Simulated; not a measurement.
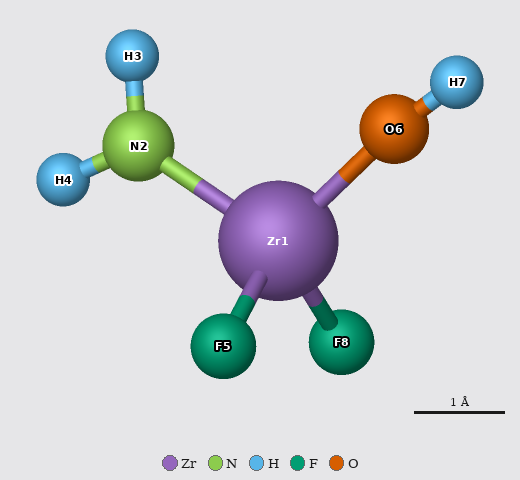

The starting structure (ball-and-stick view, seen at a tilt; atoms are numbered from 1 in the order of the input). Sticks mark near contacts.

Molecular dynamics, with input and output: ZrNH3OF2 (part 1 of 2)

ZrNH3OF2, computed with RHF/def2-SVP.

It belongs to a series of runs on one base structure; here: dynamics from the start. Figures and captions count atoms from 1; the log counts them from 0 in places.

What the program printed:
```
Engine: dft, aarch64-unknown-linux-gnu
Functional definition: HF
  exchange = exact_x
  correlation = 0
1093 factors; integrals over basis functions are off by at most 2.8e-4 eV
mean field evaluation 1: about -10237.1240 eV, gradient 6.3e1 eV
mean field evaluation 2: about -10237.2207 eV, gradient 6.3e1 eV
mean field evaluation 4: about -10244.4825 eV, gradient 2.7e0 eV
mean field evaluation 8: about -10244.5418 eV, gradient 3.0e-1 eV
mean field -10244.54211076 eV, -376.4799785702 hartree, gradient 6.5e-5 eV, S^2 0.000000; 0 other end points of the search recorded, 0 dependent functions left out
the calculation of the forces begins
reference -10244.54211076 eV, -376.4799785702 hartree; 24, 24 occupied and 78, 78 virtual orbitals, 1093 factors
md step     0: t =     0.00 fs  T =   437.5 K  F+E_penalty+E_count = -10244.54211076 eV  E_kin = 0.452410 eV  (38 SCF iters)
these checks for a lower state are left out or cut short: starts, cluster_reference, orbital_swaps, neighbouring_geometries, increment
1093 factors; integrals over basis functions are off by at most 3.0e-4 eV
mean field evaluation 16: about -10244.5346 eV, gradient 1.3e0 eV
mean field -10244.53745202 eV, -376.4798073647 hartree, gradient 1.1e-5 eV, S^2 0.000000; 0 other end points of the search recorded, 0 dependent functions left out
the calculation of the forces begins
reference -10244.53745202 eV, -376.4798073647 hartree; 24, 24 occupied and 78, 78 virtual orbitals, 1093 factors
md step     1: t =     0.50 fs  T =   424.6 K  F+E_penalty+E_count = -10244.53745202 eV  E_kin = 0.439068 eV  (40 SCF iters)
[... from here on the SCF iterations and repeated set-up lines of each step are left out, up to the last step ...]
md step     2: t =     1.00 fs  T =   413.7 K  F+E_penalty+E_count = -10244.52612231 eV  E_kin = 0.427804 eV  (40 SCF iters)
md step     3: t =     1.50 fs  T =   428.0 K  F+E_penalty+E_count = -10244.51228445 eV  E_kin = 0.442612 eV  (40 SCF iters)
md step     4: t =     2.00 fs  T =   442.2 K  F+E_penalty+E_count = -10244.50167577 eV  E_kin = 0.457261 eV  (41 SCF iters)
md step     5: t =     2.50 fs  T =   445.1 K  F+E_penalty+E_count = -10244.49692602 eV  E_kin = 0.460235 eV  (40 SCF iters)
md step     6: t =     3.00 fs  T =   453.3 K  F+E_penalty+E_count = -10244.49725052 eV  E_kin = 0.468723 eV  (40 SCF iters)
md step     7: t =     3.50 fs  T =   428.5 K  F+E_penalty+E_count = -10244.49749074 eV  E_kin = 0.443085 eV  (40 SCF iters)
md step     8: t =     4.00 fs  T =   411.5 K  F+E_penalty+E_count = -10244.49294757 eV  E_kin = 0.425560 eV  (40 SCF iters)
md step     9: t =     4.50 fs  T =   407.2 K  F+E_penalty+E_count = -10244.48060660 eV  E_kin = 0.421089 eV  (41 SCF iters)
md step    10: t =     5.00 fs  T =   404.3 K  F+E_penalty+E_count = -10244.46126324 eV  E_kin = 0.418100 eV  (40 SCF iters)
md step    11: t =     5.50 fs  T =   389.0 K  F+E_penalty+E_count = -10244.43998979 eV  E_kin = 0.402309 eV  (40 SCF iters)
md step    12: t =     6.00 fs  T =   379.4 K  F+E_penalty+E_count = -10244.42256817 eV  E_kin = 0.392378 eV  (40 SCF iters)
md step    13: t =     6.50 fs  T =   362.7 K  F+E_penalty+E_count = -10244.41492901 eV  E_kin = 0.375038 eV  (40 SCF iters)
md step    14: t =     7.00 fs  T =   356.9 K  F+E_penalty+E_count = -10244.41374515 eV  E_kin = 0.369053 eV  (41 SCF iters)
md step    15: t =     7.50 fs  T =   329.5 K  F+E_penalty+E_count = -10244.41206873 eV  E_kin = 0.340703 eV  (41 SCF iters)
md step    16: t =     8.00 fs  T =   314.5 K  F+E_penalty+E_count = -10244.40560553 eV  E_kin = 0.325233 eV  (41 SCF iters)
md step    17: t =     8.50 fs  T =   314.5 K  F+E_penalty+E_count = -10244.39275138 eV  E_kin = 0.325168 eV  (41 SCF iters)
md step    18: t =     9.00 fs  T =   304.8 K  F+E_penalty+E_count = -10244.37665525 eV  E_kin = 0.315172 eV  (66 SCF iters)
md step    19: t =     9.50 fs  T =   277.0 K  F+E_penalty+E_count = -10244.36161557 eV  E_kin = 0.286477 eV  (40 SCF iters)
md step    20: t =    10.00 fs  T =   269.8 K  F+E_penalty+E_count = -10244.35168664 eV  E_kin = 0.279024 eV  (40 SCF iters)
md step    21: t =    10.50 fs  T =   283.7 K  F+E_penalty+E_count = -10244.35045855 eV  E_kin = 0.293420 eV  (41 SCF iters)
md step    22: t =    11.00 fs  T =   303.2 K  F+E_penalty+E_count = -10244.35375944 eV  E_kin = 0.313547 eV  (40 SCF iters)
md step    23: t =    11.50 fs  T =   314.2 K  F+E_penalty+E_count = -10244.35540621 eV  E_kin = 0.324895 eV  (41 SCF iters)
md step    24: t =    12.00 fs  T =   308.3 K  F+E_penalty+E_count = -10244.35290220 eV  E_kin = 0.318846 eV  (41 SCF iters)
md step    25: t =    12.50 fs  T =   303.8 K  F+E_penalty+E_count = -10244.34519658 eV  E_kin = 0.314150 eV  (40 SCF iters)
md step    26: t =    13.00 fs  T =   282.8 K  F+E_penalty+E_count = -10244.33431758 eV  E_kin = 0.292435 eV  (41 SCF iters)
md step    27: t =    13.50 fs  T =   263.0 K  F+E_penalty+E_count = -10244.32520139 eV  E_kin = 0.271970 eV  (40 SCF iters)
md step    28: t =    14.00 fs  T =   262.4 K  F+E_penalty+E_count = -10244.32256103 eV  E_kin = 0.271327 eV  (40 SCF iters)
md step    29: t =    14.50 fs  T =   265.8 K  F+E_penalty+E_count = -10244.32757211 eV  E_kin = 0.274886 eV  (40 SCF iters)
md step    30: t =    15.00 fs  T =   255.5 K  F+E_penalty+E_count = -10244.33639614 eV  E_kin = 0.264229 eV  (40 SCF iters)
md step    31: t =    15.50 fs  T =   256.9 K  F+E_penalty+E_count = -10244.34221890 eV  E_kin = 0.265675 eV  (41 SCF iters)
md step    32: t =    16.00 fs  T =   252.9 K  F+E_penalty+E_count = -10244.34273659 eV  E_kin = 0.261488 eV  (40 SCF iters)
md step    33: t =    16.50 fs  T =   233.5 K  F+E_penalty+E_count = -10244.33966507 eV  E_kin = 0.241479 eV  (41 SCF iters)
md step    34: t =    17.00 fs  T =   225.1 K  F+E_penalty+E_count = -10244.33731401 eV  E_kin = 0.232753 eV  (41 SCF iters)
md step    35: t =    17.50 fs  T =   216.3 K  F+E_penalty+E_count = -10244.33886357 eV  E_kin = 0.223650 eV  (41 SCF iters)
md step    36: t =    18.00 fs  T =   209.7 K  F+E_penalty+E_count = -10244.34409309 eV  E_kin = 0.216838 eV  (41 SCF iters)
md step    37: t =    18.50 fs  T =   213.1 K  F+E_penalty+E_count = -10244.35267788 eV  E_kin = 0.220376 eV  (41 SCF iters)
md step    38: t =    19.00 fs  T =   222.8 K  F+E_penalty+E_count = -10244.36380948 eV  E_kin = 0.230385 eV  (40 SCF iters)
md step    39: t =    19.50 fs  T =   239.8 K  F+E_penalty+E_count = -10244.37485896 eV  E_kin = 0.248007 eV  (41 SCF iters)
md step    40: t =    20.00 fs  T =   253.9 K  F+E_penalty+E_count = -10244.38224872 eV  E_kin = 0.262549 eV  (41 SCF iters)
md step    41: t =    20.50 fs  T =   259.2 K  F+E_penalty+E_count = -10244.38273090 eV  E_kin = 0.268056 eV  (40 SCF iters)
md step    42: t =    21.00 fs  T =   252.1 K  F+E_penalty+E_count = -10244.37792839 eV  E_kin = 0.260640 eV  (40 SCF iters)
md step    43: t =    21.50 fs  T =   237.3 K  F+E_penalty+E_count = -10244.37440790 eV  E_kin = 0.245342 eV  (40 SCF iters)
md step    44: t =    22.00 fs  T =   231.1 K  F+E_penalty+E_count = -10244.37836951 eV  E_kin = 0.238998 eV  (40 SCF iters)
md step    45: t =    22.50 fs  T =   252.6 K  F+E_penalty+E_count = -10244.39124115 eV  E_kin = 0.261177 eV  (40 SCF iters)
md step    46: t =    23.00 fs  T =   294.6 K  F+E_penalty+E_count = -10244.40587075 eV  E_kin = 0.304594 eV  (41 SCF iters)
md step    47: t =    23.50 fs  T =   274.9 K  F+E_penalty+E_count = -10244.41221926 eV  E_kin = 0.284270 eV  (40 SCF iters)
md step    48: t =    24.00 fs  T =   283.0 K  F+E_penalty+E_count = -10244.40748892 eV  E_kin = 0.292597 eV  (41 SCF iters)
md step    49: t =    24.50 fs  T =   289.0 K  F+E_penalty+E_count = -10244.39510804 eV  E_kin = 0.298859 eV  (40 SCF iters)
md step    50: t =    25.00 fs  T =   276.5 K  F+E_penalty+E_count = -10244.38156083 eV  E_kin = 0.285968 eV  (40 SCF iters)
md step    51: t =    25.50 fs  T =   285.8 K  F+E_penalty+E_count = -10244.37312082 eV  E_kin = 0.295524 eV  (65 SCF iters)
md step    52: t =    26.00 fs  T =   301.2 K  F+E_penalty+E_count = -10244.37181205 eV  E_kin = 0.311440 eV  (40 SCF iters)
md step    53: t =    26.50 fs  T =   302.9 K  F+E_penalty+E_count = -10244.37738006 eV  E_kin = 0.313185 eV  (39 SCF iters)
md step    54: t =    27.00 fs  T =   294.9 K  F+E_penalty+E_count = -10244.38513951 eV  E_kin = 0.304900 eV  (39 SCF iters)
md step    55: t =    27.50 fs  T =   306.3 K  F+E_penalty+E_count = -10244.38704232 eV  E_kin = 0.316778 eV  (39 SCF iters)
md step    56: t =    28.00 fs  T =   310.3 K  F+E_penalty+E_count = -10244.37809942 eV  E_kin = 0.320877 eV  (39 SCF iters)
md step    57: t =    28.50 fs  T =   287.4 K  F+E_penalty+E_count = -10244.35934379 eV  E_kin = 0.297218 eV  (39 SCF iters)
md step    58: t =    29.00 fs  T =   266.9 K  F+E_penalty+E_count = -10244.33532880 eV  E_kin = 0.276040 eV  (39 SCF iters)
md step    59: t =    29.50 fs  T =   245.5 K  F+E_penalty+E_count = -10244.31414342 eV  E_kin = 0.253907 eV  (39 SCF iters)
md step    60: t =    30.00 fs  T =   235.0 K  F+E_penalty+E_count = -10244.30372296 eV  E_kin = 0.243054 eV  (39 SCF iters)
md step    61: t =    30.50 fs  T =   236.7 K  F+E_penalty+E_count = -10244.30192785 eV  E_kin = 0.244769 eV  (39 SCF iters)
md step    62: t =    31.00 fs  T =   241.0 K  F+E_penalty+E_count = -10244.30365840 eV  E_kin = 0.249235 eV  (39 SCF iters)
md step    63: t =    31.50 fs  T =   245.4 K  F+E_penalty+E_count = -10244.30169974 eV  E_kin = 0.253796 eV  (39 SCF iters)
md step    64: t =    32.00 fs  T =   227.0 K  F+E_penalty+E_count = -10244.29038426 eV  E_kin = 0.234691 eV  (39 SCF iters)
md step    65: t =    32.50 fs  T =   203.9 K  F+E_penalty+E_count = -10244.27037701 eV  E_kin = 0.210886 eV  (39 SCF iters)
md step    66: t =    33.00 fs  T =   194.7 K  F+E_penalty+E_count = -10244.24656474 eV  E_kin = 0.201294 eV  (39 SCF iters)
md step    67: t =    33.50 fs  T =   160.7 K  F+E_penalty+E_count = -10244.22649865 eV  E_kin = 0.166138 eV  (39 SCF iters)
md step    68: t =    34.00 fs  T =   144.8 K  F+E_penalty+E_count = -10244.21746676 eV  E_kin = 0.149737 eV  (39 SCF iters)
md step    69: t =    34.50 fs  T =   140.7 K  F+E_penalty+E_count = -10244.22408855 eV  E_kin = 0.145454 eV  (39 SCF iters)
md step    70: t =    35.00 fs  T =   156.2 K  F+E_penalty+E_count = -10244.24098657 eV  E_kin = 0.161475 eV  (39 SCF iters)
md step    71: t =    35.50 fs  T =   150.4 K  F+E_penalty+E_count = -10244.25575506 eV  E_kin = 0.155541 eV  (40 SCF iters)
md step    72: t =    36.00 fs  T =   155.6 K  F+E_penalty+E_count = -10244.25997362 eV  E_kin = 0.160885 eV  (39 SCF iters)
md step    73: t =    36.50 fs  T =   160.1 K  F+E_penalty+E_count = -10244.25268143 eV  E_kin = 0.165535 eV  (39 SCF iters)
md step    74: t =    37.00 fs  T =   150.6 K  F+E_penalty+E_count = -10244.23866578 eV  E_kin = 0.155695 eV  (39 SCF iters)
md step    75: t =    37.50 fs  T =   151.7 K  F+E_penalty+E_count = -10244.23006191 eV  E_kin = 0.156838 eV  (39 SCF iters)
md step    76: t =    38.00 fs  T =   157.1 K  F+E_penalty+E_count = -10244.23939885 eV  E_kin = 0.162463 eV  (39 SCF iters)
md step    77: t =    38.50 fs  T =   188.0 K  F+E_penalty+E_count = -10244.26606585 eV  E_kin = 0.194406 eV  (39 SCF iters)
md step    78: t =    39.00 fs  T =   198.0 K  F+E_penalty+E_count = -10244.29376954 eV  E_kin = 0.204775 eV  (39 SCF iters)
md step    79: t =    39.50 fs  T =   225.4 K  F+E_penalty+E_count = -10244.30662569 eV  E_kin = 0.233041 eV  (39 SCF iters)
md step    80: t =    40.00 fs  T =   206.8 K  F+E_penalty+E_count = -10244.30224743 eV  E_kin = 0.213829 eV  (39 SCF iters)
md step    81: t =    40.50 fs  T =   194.9 K  F+E_penalty+E_count = -10244.28808409 eV  E_kin = 0.201568 eV  (39 SCF iters)
md step    82: t =    41.00 fs  T =   201.9 K  F+E_penalty+E_count = -10244.27593291 eV  E_kin = 0.208781 eV  (39 SCF iters)
md step    83: t =    41.50 fs  T =   209.6 K  F+E_penalty+E_count = -10244.27717301 eV  E_kin = 0.216794 eV  (39 SCF iters)
md step    84: t =    42.00 fs  T =   228.9 K  F+E_penalty+E_count = -10244.29248033 eV  E_kin = 0.236741 eV  (39 SCF iters)
md step    85: t =    42.50 fs  T =   234.3 K  F+E_penalty+E_count = -10244.31387138 eV  E_kin = 0.242304 eV  (63 SCF iters)
md step    86: t =    43.00 fs  T =   261.1 K  F+E_penalty+E_count = -10244.33248280 eV  E_kin = 0.269992 eV  (39 SCF iters)
md step    87: t =    43.50 fs  T =   267.6 K  F+E_penalty+E_count = -10244.34073448 eV  E_kin = 0.276684 eV  (40 SCF iters)
md step    88: t =    44.00 fs  T =   274.1 K  F+E_penalty+E_count = -10244.33505660 eV  E_kin = 0.283460 eV  (39 SCF iters)
md step    89: t =    44.50 fs  T =   281.8 K  F+E_penalty+E_count = -10244.32052827 eV  E_kin = 0.291420 eV  (39 SCF iters)
md step    90: t =    45.00 fs  T =   283.0 K  F+E_penalty+E_count = -10244.30579086 eV  E_kin = 0.292678 eV  (39 SCF iters)
md step    91: t =    45.50 fs  T =   267.0 K  F+E_penalty+E_count = -10244.30045856 eV  E_kin = 0.276054 eV  (39 SCF iters)
md step    92: t =    46.00 fs  T =   266.4 K  F+E_penalty+E_count = -10244.30767721 eV  E_kin = 0.275434 eV  (39 SCF iters)
md step    93: t =    46.50 fs  T =   263.5 K  F+E_penalty+E_count = -10244.31696437 eV  E_kin = 0.272526 eV  (40 SCF iters)
md step    94: t =    47.00 fs  T =   273.3 K  F+E_penalty+E_count = -10244.31736911 eV  E_kin = 0.282651 eV  (39 SCF iters)
md step    95: t =    47.50 fs  T =   283.7 K  F+E_penalty+E_count = -10244.30615699 eV  E_kin = 0.293328 eV  (40 SCF iters)
md step    96: t =    48.00 fs  T =   275.1 K  F+E_penalty+E_count = -10244.28809748 eV  E_kin = 0.284523 eV  (39 SCF iters)
md step    97: t =    48.50 fs  T =   274.8 K  F+E_penalty+E_count = -10244.27064440 eV  E_kin = 0.284142 eV  (39 SCF iters)
md step    98: t =    49.00 fs  T =   271.2 K  F+E_penalty+E_count = -10244.25670734 eV  E_kin = 0.280426 eV  (40 SCF iters)
md step    99: t =    49.50 fs  T =   270.6 K  F+E_penalty+E_count = -10244.24915594 eV  E_kin = 0.279814 eV  (40 SCF iters)
md step   100: t =    50.00 fs  T =   265.5 K  F+E_penalty+E_count = -10244.24834327 eV  E_kin = 0.274527 eV  (41 SCF iters)
md step   101: t =    50.50 fs  T =   277.7 K  F+E_penalty+E_count = -10244.24814609 eV  E_kin = 0.287172 eV  (41 SCF iters)
md step   102: t =    51.00 fs  T =   284.3 K  F+E_penalty+E_count = -10244.24230114 eV  E_kin = 0.294029 eV  (40 SCF iters)
md step   103: t =    51.50 fs  T =   271.5 K  F+E_penalty+E_count = -10244.22642038 eV  E_kin = 0.280705 eV  (40 SCF iters)
md step   104: t =    52.00 fs  T =   249.6 K  F+E_penalty+E_count = -10244.20224245 eV  E_kin = 0.258104 eV  (41 SCF iters)
md step   105: t =    52.50 fs  T =   242.0 K  F+E_penalty+E_count = -10244.17906451 eV  E_kin = 0.250287 eV  (40 SCF iters)
md step   106: t =    53.00 fs  T =   226.2 K  F+E_penalty+E_count = -10244.16886814 eV  E_kin = 0.233894 eV  (41 SCF iters)
md step   107: t =    53.50 fs  T =   229.3 K  F+E_penalty+E_count = -10244.17228181 eV  E_kin = 0.237085 eV  (41 SCF iters)
md step   108: t =    54.00 fs  T =   233.3 K  F+E_penalty+E_count = -10244.18000903 eV  E_kin = 0.241264 eV  (40 SCF iters)
md step   109: t =    54.50 fs  T =   240.1 K  F+E_penalty+E_count = -10244.18276075 eV  E_kin = 0.248276 eV  (41 SCF iters)
md step   110: t =    55.00 fs  T =   235.0 K  F+E_penalty+E_count = -10244.17735521 eV  E_kin = 0.242980 eV  (40 SCF iters)
md step   111: t =    55.50 fs  T =   213.7 K  F+E_penalty+E_count = -10244.16583906 eV  E_kin = 0.221010 eV  (41 SCF iters)
md step   112: t =    56.00 fs  T =   206.0 K  F+E_penalty+E_count = -10244.15542348 eV  E_kin = 0.213065 eV  (41 SCF iters)
md step   113: t =    56.50 fs  T =   222.5 K  F+E_penalty+E_count = -10244.15373554 eV  E_kin = 0.230053 eV  (41 SCF iters)
md step   114: t =    57.00 fs  T =   224.7 K  F+E_penalty+E_count = -10244.16207478 eV  E_kin = 0.232389 eV  (40 SCF iters)
md step   115: t =    57.50 fs  T =   242.4 K  F+E_penalty+E_count = -10244.17788436 eV  E_kin = 0.250681 eV  (40 SCF iters)
md step   116: t =    58.00 fs  T =   263.3 K  F+E_penalty+E_count = -10244.19546625 eV  E_kin = 0.272230 eV  (40 SCF iters)
md step   117: t =    58.50 fs  T =   290.1 K  F+E_penalty+E_count = -10244.20853476 eV  E_kin = 0.300037 eV  (67 SCF iters)
md step   118: t =    59.00 fs  T =   301.9 K  F+E_penalty+E_count = -10244.21330301 eV  E_kin = 0.312185 eV  (40 SCF iters)
md step   119: t =    59.50 fs  T =   298.8 K  F+E_penalty+E_count = -10244.20828418 eV  E_kin = 0.308987 eV  (41 SCF iters)
md step   120: t =    60.00 fs  T =   276.3 K  F+E_penalty+E_count = -10244.20044745 eV  E_kin = 0.285765 eV  (41 SCF iters)
md step   121: t =    60.50 fs  T =   277.0 K  F+E_penalty+E_count = -10244.20234842 eV  E_kin = 0.286477 eV  (41 SCF iters)
md step   122: t =    61.00 fs  T =   283.5 K  F+E_penalty+E_count = -10244.21875653 eV  E_kin = 0.293167 eV  (40 SCF iters)
md step   123: t =    61.50 fs  T =   284.0 K  F+E_penalty+E_count = -10244.24273989 eV  E_kin = 0.293661 eV  (41 SCF iters)
md step   124: t =    62.00 fs  T =   303.9 K  F+E_penalty+E_count = -10244.26272080 eV  E_kin = 0.314206 eV  (41 SCF iters)
md step   125: t =    62.50 fs  T =   288.9 K  F+E_penalty+E_count = -10244.27375378 eV  E_kin = 0.298795 eV  (41 SCF iters)
md step   126: t =    63.00 fs  T =   279.9 K  F+E_penalty+E_count = -10244.27730843 eV  E_kin = 0.289438 eV  (41 SCF iters)
md step   127: t =    63.50 fs  T =   292.8 K  F+E_penalty+E_count = -10244.27891278 eV  E_kin = 0.302816 eV  (41 SCF iters)
md step   128: t =    64.00 fs  T =   311.1 K  F+E_penalty+E_count = -10244.28092493 eV  E_kin = 0.321735 eV  (41 SCF iters)
md step   129: t =    64.50 fs  T =   313.2 K  F+E_penalty+E_count = -10244.28435215 eV  E_kin = 0.323925 eV  (41 SCF iters)
md step   130: t =    65.00 fs  T =   317.7 K  F+E_penalty+E_count = -10244.29286561 eV  E_kin = 0.328565 eV  (41 SCF iters)
md step   131: t =    65.50 fs  T =   338.0 K  F+E_penalty+E_count = -10244.30751420 eV  E_kin = 0.349470 eV  (41 SCF iters)
md step   132: t =    66.00 fs  T =   359.2 K  F+E_penalty+E_count = -10244.32490662 eV  E_kin = 0.371430 eV  (41 SCF iters)
md step   133: t =    66.50 fs  T =   373.6 K  F+E_penalty+E_count = -10244.34075340 eV  E_kin = 0.386324 eV  (41 SCF iters)
md step   134: t =    67.00 fs  T =   375.6 K  F+E_penalty+E_count = -10244.35050166 eV  E_kin = 0.388440 eV  (40 SCF iters)
md step   135: t =    67.50 fs  T =   385.4 K  F+E_penalty+E_count = -10244.35063948 eV  E_kin = 0.398566 eV  (41 SCF iters)
md step   136: t =    68.00 fs  T =   388.8 K  F+E_penalty+E_count = -10244.34237780 eV  E_kin = 0.402083 eV  (41 SCF iters)
md step   137: t =    68.50 fs  T =   371.7 K  F+E_penalty+E_count = -10244.33153175 eV  E_kin = 0.384365 eV  (41 SCF iters)
md step   138: t =    69.00 fs  T =   353.5 K  F+E_penalty+E_count = -10244.32506973 eV  E_kin = 0.365595 eV  (40 SCF iters)
md step   139: t =    69.50 fs  T =   353.4 K  F+E_penalty+E_count = -10244.32577038 eV  E_kin = 0.365491 eV  (41 SCF iters)
md step   140: t =    70.00 fs  T =   388.3 K  F+E_penalty+E_count = -10244.32757037 eV  E_kin = 0.401522 eV  (41 SCF iters)
md step   141: t =    70.50 fs  T =   374.9 K  F+E_penalty+E_count = -10244.32293056 eV  E_kin = 0.387637 eV  (41 SCF iters)
md step   142: t =    71.00 fs  T =   356.1 K  F+E_penalty+E_count = -10244.30852663 eV  E_kin = 0.368199 eV  (40 SCF iters)
md step   143: t =    71.50 fs  T =   335.3 K  F+E_penalty+E_count = -10244.28814016 eV  E_kin = 0.346769 eV  (41 SCF iters)
md step   144: t =    72.00 fs  T =   312.5 K  F+E_penalty+E_count = -10244.26829195 eV  E_kin = 0.323119 eV  (41 SCF iters)
md step   145: t =    72.50 fs  T =   291.3 K  F+E_penalty+E_count = -10244.25257655 eV  E_kin = 0.301233 eV  (41 SCF iters)
md step   146: t =    73.00 fs  T =   297.8 K  F+E_penalty+E_count = -10244.24379454 eV  E_kin = 0.307936 eV  (40 SCF iters)
md step   147: t =    73.50 fs  T =   293.0 K  F+E_penalty+E_count = -10244.24113598 eV  E_kin = 0.302975 eV  (41 SCF iters)
md step   148: t =    74.00 fs  T =   285.5 K  F+E_penalty+E_count = -10244.23940682 eV  E_kin = 0.295233 eV  (40 SCF iters)
md step   149: t =    74.50 fs  T =   293.7 K  F+E_penalty+E_count = -10244.23527566 eV  E_kin = 0.303660 eV  (40 SCF iters)
these checks for a lower state are left out or cut short: starts, cluster_reference, orbital_swaps, neighbouring_geometries, increment
1093 factors; integrals over basis functions are off by at most 3.2e-4 eV
mean field -10244.22760554 eV, -376.4684207168 hartree, gradient 1.0e-5 eV, S^2 0.000000; 0 other end points of the search recorded, 0 dependent functions left out
the calculation of the forces begins
reference -10244.22760554 eV, -376.4684207168 hartree; 24, 24 occupied and 78, 78 virtual orbitals, 1093 factors
1093 factors; integrals over basis functions are off by at most 3.2e-4 eV
mean field evaluation 1472: about -10244.2276 eV, gradient 1.2e-5 eV
mean field -10244.22760554 eV, -376.4684207168 hartree, gradient 1.0e-5 eV, S^2 0.000000; 1 other end points of the search recorded, 0 dependent functions left out
the calculation of the forces begins
reference -10244.22760554 eV, -376.4684207168 hartree; 24, 24 occupied and 78, 78 virtual orbitals, 1093 factors
md step   150: t =    75.00 fs  T =   285.5 K  F+E_penalty+E_count = -10244.22760554 eV  E_kin = 0.295203 eV  (63 SCF iters)
```

Time and hardware: the run behind this (8 atoms in its input) needed 6.3 min on one thread of Arm Neoverse V1, with a peak memory of 0.19 GiB. The command was `dft run input.yaml --threads 1 --pin off --max-ram 2048MiB --backend cpu --events-out ev --progress --plain --runs-dir out`. The host was shared with other jobs. The program was a development build.
